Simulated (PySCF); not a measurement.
## GeH3O: single-point calculation

System: GeH3O, multiplicity 2, SMILES [O][GeH3].
Method: wB97M-V/def2-TZVP, UKS (PySCF 2.14.0).

The geometry comes from this level: PBE0-D4/def2-TZVP.

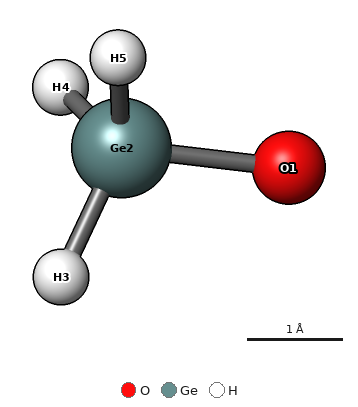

*The structure as given in the input (ball-and-stick view, seen at a tilt; atoms are numbered from 1 in the order of the input). Sticks mark near contacts.*

Bond lengths as drawn: Ge–H 1.54 Å and Ge–O 1.79 Å.

Input (input.py):
```python
# [O][GeH3]
from pyscf import gto, dft

mol = gto.Mole()
mol.atom = '''
O     -1.443900     0.418600     0.777300
Ge     0.072300    -0.056300    -0.056900
H     -0.162200    -0.091200    -1.574700
H      0.548000    -1.418100     0.471500
H      1.035700     1.073400     0.341400
'''
mol.basis = 'def2-tzvp'
mol.spin = 1
mol.verbose = 3
mol.max_memory = 1860
mol.build()

myscf = dft.UKS(mol)
myscf.xc = 'wb97m-v'
myscf.grids.level = 5
myscf.conv_tol = 1e-10
myscf.nlcgrids.level = 1
myscf.kernel()
if not myscf.converged:
    myscf = myscf.newton().run(myscf.mo_coeff, myscf.mo_occ)

etot = myscf.e_tot
print(f'total energy: {etot:.8f} hartree')
```

Run on 1 thread of Arm Neoverse V2, 112 GiB of memory available, shared host.

Launched with:
```bash
OMP_NUM_THREADS=1 python input.py
```

What the program printed:
```
WARN: HOMO -0.346295256979605 >= LUMO -0.346295256979601

converged SCF energy = -2153.83375560473  <S^2> = 0.7541111  2S+1 = 2.0041069
total energy: -2153.83375560 hartree
```

Key numbers:

- outcome: converged
- total energy: −2153.833756 hartree
- basis functions: 97
- ⟨S²⟩: 0.754
- dipole moment: 2.04 D
- wall time: 1.7 min
- peak memory: 0.55 GiB
